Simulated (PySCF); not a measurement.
## PH$_{3}$O$_{4}$ (charge +1): single-point calculation

- system: PH$_{3}$O$_{4}$, charge +1, multiplicity 2
- method: HF/def2-SVP, UHF (PySCF 2.14.0)

The geometry is that of the parent species in another charge or spin state. The geometry comes from this level: PBE0-D4/def2-TZVP.

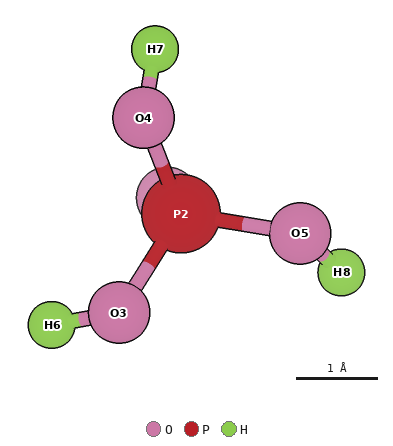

**Figure 1.** The input geometry (ball-and-stick view, seen on its broad side; atoms are numbered from 1 in the order of the input).

Input (job.py):
```python
from pyscf import gto, scf

molecule = gto.M(
    atom='input.xyz',
    charge=1,
    spin=1,
    basis='def2-svp',
    verbose=3,
    max_memory=1860,
)

calc0 = scf.UHF(molecule)
calc0.conv_tol = 1e-10
calc0.kernel()
if not calc0.converged:
    calc0 = calc0.newton().run(calc0.mo_coeff, calc0.mo_occ)

energy = calc0.e_tot
print('E = %.10f Eh' % energy)
```

File input.xyz:
```
8
H3O4P
O     -1.271500     0.446400     0.873000
P     -0.114800     0.040000     0.079100
O      1.241300    -0.151600     0.874100
O      0.314200     1.029700    -1.080300
O     -0.249400    -1.338000    -0.689400
H      1.312600     0.470000     1.605800
H     -0.448700     1.471000    -1.468000
H     -0.783700    -1.967500    -0.194200
```

Hardware: 1 thread of Arm Neoverse N1, 24 GiB of memory available, shared host.

Run as:
```bash
OMP_NUM_THREADS=1 python job.py
```

Log:
```
WARN: HOMO -0.482712059294621 >= LUMO -0.482712059294621

converged SCF energy = -641.203090461192  <S^2> = 0.79792562  2S+1 = 2.0473648
E = -641.2030904612 Eh
```

Results in brief:

```tsv
quantity	value
outcome	converged
total energy	−641.203090 hartree
basis functions	89
⟨S²⟩	0.798
wall time	6 s
peak memory	0.16 GiB
```

Notes:

Also noted for this run: dipole of an ion depends on the origin.
